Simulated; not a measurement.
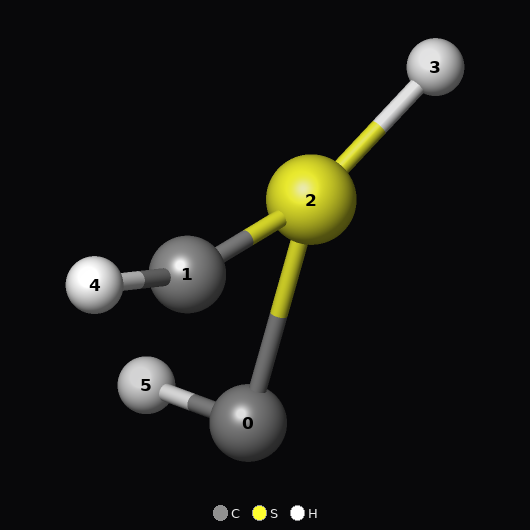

The structure as it stands in the input. Atoms are numbered from 0, in the order of the input.

Input:

```yaml
crystal:
  periodic: [false, false, false]
  atoms:
    - {symbol: C, position_ang: [0.805317, -0.627405, 0.719075]}
    - {symbol: C, position_ang: [0.258276, 0.424855, -0.646076]}
    - {symbol: S, position_ang: [-0.678236, -0.356523, -0.278533]}
    - {symbol: H, position_ang: [-1.914781, -0.920004, -0.333734]}
    - {symbol: H, position_ang: [0.722908, 1.183799, -1.258049]}
    - {symbol: H, position_ang: [0.608013, 0.000725, 1.549812]}
basis:
  gaussian: {orbitals: def2-SVP}
total_charge: 1
hamiltonian: {xc: pbe, dispersion: d4}
relax: {f_tol: 0.03, max_steps: 250}
```

It was started with:

```sh
dft run in.yaml --threads 2 --pin off --events-out ev --progress --plain --max-ram 4352MiB
```

Output (its end):

```
mean field -12935.46808545 eV, -475.3696841650 hartree, gradient 7.2e-6 eV, S^2 0.000000; 1 other end points of the search recorded, 0 dependent functions left out
the calculation of the forces begins
reference -12935.46810891 eV, -475.3696850274 hartree; 15, 15 occupied and 46, 46 virtual orbitals, 695 factors
Total energy: -12935.55074946 eV, -475.3727220113 hartree
Atom 0 at     0.472031    -0.119056     0.614040 Å, force     0.004521    -0.002498     0.012072 eV/Å
Atom 1 at     0.373162     0.494751    -0.519787 Å, force    -0.001081     0.002345    -0.008885 eV/Å
Atom 2 at    -1.293158     0.016068     0.103966 Å, force    -0.009407    -0.006683    -0.002183 eV/Å
Atom 3 at    -1.473554    -1.199269    -0.537545 Å, force     0.004318     0.007794     0.003187 eV/Å
Atom 4 at     0.734908     1.040287    -1.403319 Å, force     0.001915     0.000705    -0.002317 eV/Å
Atom 5 at     0.988107    -0.527333     1.495140 Å, force    -0.000265    -0.001662    -0.001874 eV/Å
Dipole moment:     0.199202    -0.183278    -0.116571 e Å
```

Time and hardware: the run behind this (6 atoms in its input) needed 10 s of wall time on 2 threads of Arm Neoverse V1. The host was shared, and the program was a development build.
